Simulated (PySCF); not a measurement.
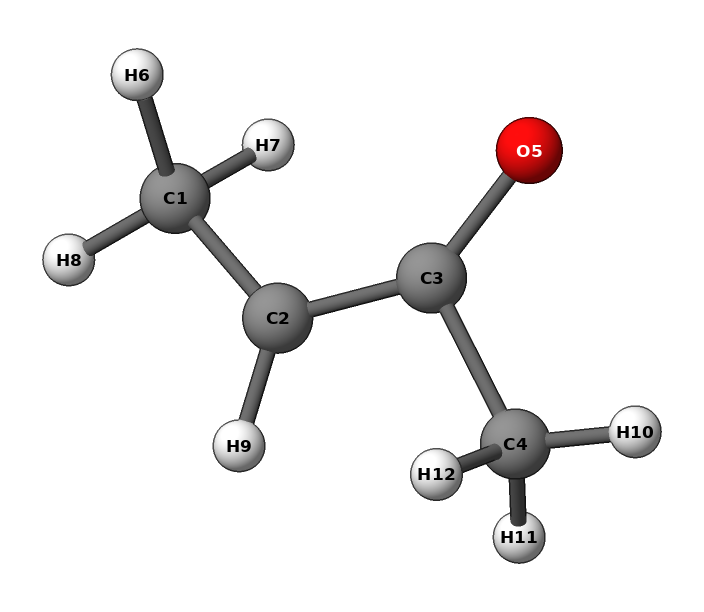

The questions are on isotropic NMR shieldings of the H atoms. Charge −1, singlet. Geometry: a frame of a GFN2-xTB molecular-dynamics simulation, not a minimum. Method: GIAO PBE0/pcSseg-1 NMR shielding, non-relativistic, gas phase (PySCF 2.14.0).

Give the isotropic NMR shieldings of the H atoms atom by atom.

```csv
atom,σ (ppm)
H6,26.31
H7,28.33
H8,30.04
H9,29.10
H10,34.21
H11,29.70
H12,28.88
```

The PBE0/pcSseg-1 NMR shielding run behind this (12 atoms in its input) took 12 s (wall time) on one thread (processor not recorded).
